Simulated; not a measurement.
# States layer by layer in La/Au(111)

The density of states of La/Au(111), projected onto the atoms of each layer (PBE, 6 × 6 k-points in the plane). Symbols along the top name the layers, the dashed line is the Fermi level. The brightest or darkest 1 % of values share one colour.

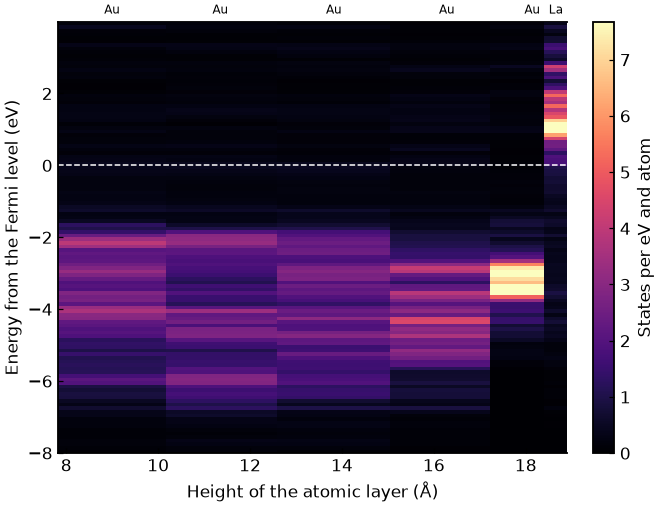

Within 1 eV of the Fermi level the La layer at 18.7 Å (one atom a cell, where full layers have four) has the most states, 4.81 per eV and atom, and the Au layer at 18.1 Å (one atom a cell, where full layers have four) the fewest, 0.12. There is one La atom to 28.8 Å² of surface. La sits on the upper face alone, in fcc hollows; whether it would rather sit elsewhere isn't told here. The lower face is bare. Spin–orbit coupling is left out.

Unless a measurement is named, the values are calculated.

Measured cost: 5.2 min on 8 threads of Arm Neoverse V1, shared host (relaxation of atoms and DOS, PBE, LaAu16, 17 atoms, k-mesh 6×6×1, cutoff 420 eV).
